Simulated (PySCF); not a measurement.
# BH4 (charge −1): geometry relaxation

BH4 (borohydride), charge −1, SMILES [BH4-], computed with PBE0-D3(BJ)/ma-def2-SVP geometry optimisation, gas phase (PySCF 2.14.0).

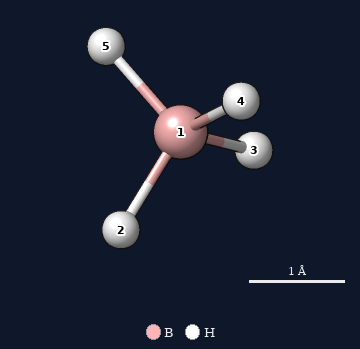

**Figure 1.** The input geometry (ball-and-stick view, seen at a tilt; atoms are numbered from 1 in the order of the input). Bond lengths as drawn: B–H 1.23 Å.

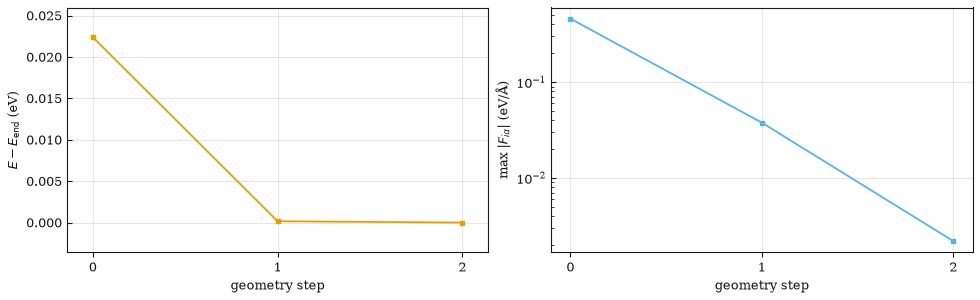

**Figure 2.** Progress of the relaxation, step by step (steps are counted from 0).

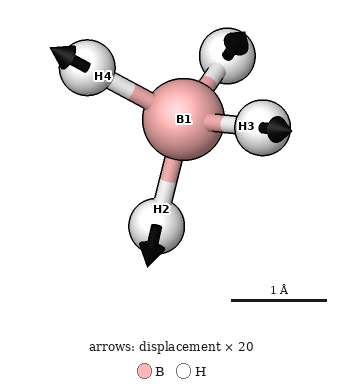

**Figure 3.** The starting structure with the displacements as black arrows, magnified 20 times (ball-and-stick view, seen at a tilt). The two geometries are laid on each other by the best rigid fit. Over 2 geometry steps the energy falls by 0.022 eV. The largest force component goes from 0.46 to 0.0022 eV/Å. The largest moves after the best rigid fit, 0.024 Å, are those of H4 and H5. B stays in place. Distances before and after: B1–H2 1.229 → 1.253 Å. (Atoms are counted from 1 in the order of the input.)

The input and output of the run follow.

**Input file**
```
{"job": {"xc": "PBE0", "basis": "ma-def2-SVP", "d3": "d3bj", "grid": 1, "kind": "geom"}, "charge": -1, "multiplicity": 1}
B      0.003398     0.000897    -0.006529
H     -0.782786    -0.819666    -0.473560
H      0.165722    -0.221225     1.191074
H     -0.450422     1.132508    -0.156110
H      1.081332    -0.086810    -0.589245
```

The first line tells a small driver script what to run in PySCF; the rest is the geometry in Å.

Launched with:
```bash
OMP_NUM_THREADS=1 python <driver script> task.json out
```

**What the program printed**
```
step   0  E = -27.18600415  max force = 0.008936
step   1  E = -27.18682115  max force = 0.000735
step   2  E = -27.18682698  max force = 0.000043
optimisation converged
```

**Trajectory as extended XYZ (Å, eV, eV/Å), 3 frames, from step=0 to step=2**
```
5
Properties=species:S:1:pos:R:3:forces:R:3 step=0 energy=-739.76885
B     0.0034    0.0009   -0.0065    0.0009  -0.0015   0.0000
H    -0.7828   -0.8197   -0.4736   -0.3034  -0.3200  -0.1784
H     0.1657   -0.2212    1.1911    0.0607  -0.0856   0.4595
H    -0.4504    1.1325   -0.1561   -0.1789   0.4444  -0.0548
H     1.0813   -0.0868   -0.5893    0.4206  -0.0373  -0.2263
5
Properties=species:S:1:pos:R:3:forces:R:3 step=1 energy=-739.79108
B     0.0032    0.0015   -0.0073    0.0000   0.0019  -0.0022
H    -0.7996   -0.8366   -0.4835    0.0250   0.0252   0.0156
H     0.1689   -0.2254    1.2154   -0.0054   0.0068  -0.0378
H    -0.4603    1.1573   -0.1592    0.0142  -0.0358   0.0059
H     1.1039   -0.0887   -0.6023   -0.0338   0.0018   0.0186
5
Properties=species:S:1:pos:R:3:forces:R:3 step=2 energy=-739.79124
B     0.0032    0.0016   -0.0073    0.0001   0.0003  -0.0004
H    -0.7985   -0.8353   -0.4825    0.0013   0.0012   0.0011
H     0.1688   -0.2251    1.2134   -0.0003   0.0003  -0.0022
H    -0.4595    1.1556   -0.1587    0.0006  -0.0016   0.0006
H     1.1021   -0.0888   -0.6016   -0.0017  -0.0002   0.0009
```

**Results in brief**

| quantity | value |
| --- | --- |
| outcome | converged |
| total energy | −27.186827 hartree |
| point group | Td |
| hardware | 1 CPU thread, shared host |
| wall time | 1.4 s |
| peak memory | 0.25 GiB |

Hardware used: one thread of Arm Neoverse N1. The machine was shared with other jobs.
